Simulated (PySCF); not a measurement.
```json
{"atom": "Cl", "x (Å)": "-1.1506", "y (Å)": "1.0989", "z (Å)": "-1.7601"}
{"atom": "C", "x (Å)": "-1.1948", "y (Å)": "0.1143", "z (Å)": "-0.0502"}
{"atom": "C", "x (Å)": "-0.5789", "y (Å)": "0.9433", "z (Å)": "0.9259"}
{"atom": "O", "x (Å)": "0.7424", "y (Å)": "1.0431", "z (Å)": "1.0284"}
{"atom": "Si", "x (Å)": "1.7668", "y (Å)": "0.1779", "z (Å)": "0.0508"}
{"atom": "O", "x (Å)": "0.9010", "y (Å)": "-1.0672", "z (Å)": "-0.5306"}
{"atom": "C", "x (Å)": "-0.4824", "y (Å)": "-1.1890", "z (Å)": "-0.3658"}
{"atom": "H", "x (Å)": "-2.2627", "y (Å)": "-0.0206", "z (Å)": "0.0851"}
{"atom": "H", "x (Å)": "-1.1339", "y (Å)": "1.6847", "z (Å)": "1.4804"}
{"atom": "H", "x (Å)": "2.7627", "y (Å)": "-0.3165", "z (Å)": "0.9833"}
{"atom": "H", "x (Å)": "2.1887", "y (Å)": "1.0406", "z (Å)": "-1.0393"}
{"atom": "H", "x (Å)": "-0.8858", "y (Å)": "-1.6221", "z (Å)": "-1.2871"}
{"atom": "H", "x (Å)": "-0.6769", "y (Å)": "-1.8867", "z (Å)": "0.4616"}
```

Geometry: GFN2-xTB.

Method: UKS B3LYP, pcH-1 on C Cl H O Si, non-relativistic, mean-field spin-orbit, GIAO in PySCF 2.14.0, density-fitted response routines.

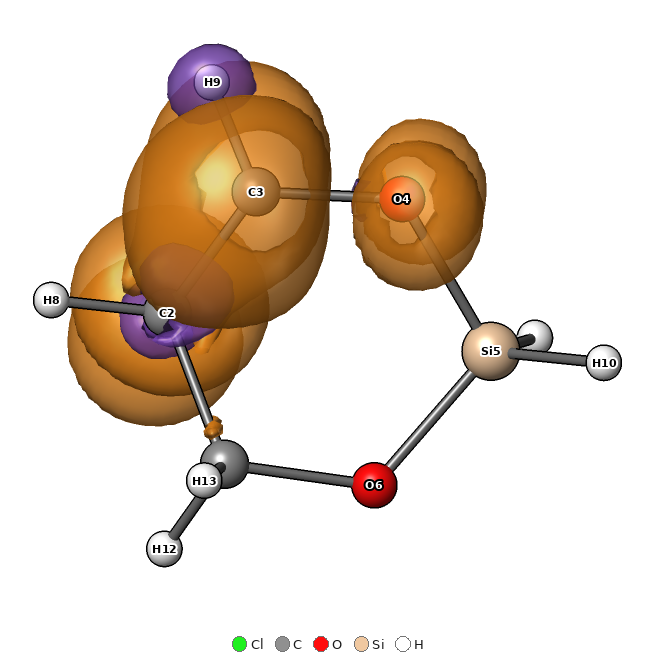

C$_{3}$H$_{6}$ClO$_{2}$Si (doublet). Isosurfaces of the spin density at +0.015 (orange) and −0.015 e/Å³ (purple), seen at a tilt.

Q: Describe the spin distribution.

A: The unpaired spin (1 electron) lies mostly on C3 (about 0.5), Cl1 (about 0.2) and O4 (about 0.2), in electrons by Hirshfeld's partition.

Cost: the PySCF run behind this (13 atoms in its input) needed 71 s on one thread of Arm Neoverse V2, with a peak memory of 1 GiB. The host was shared with other jobs, which can slow a run.
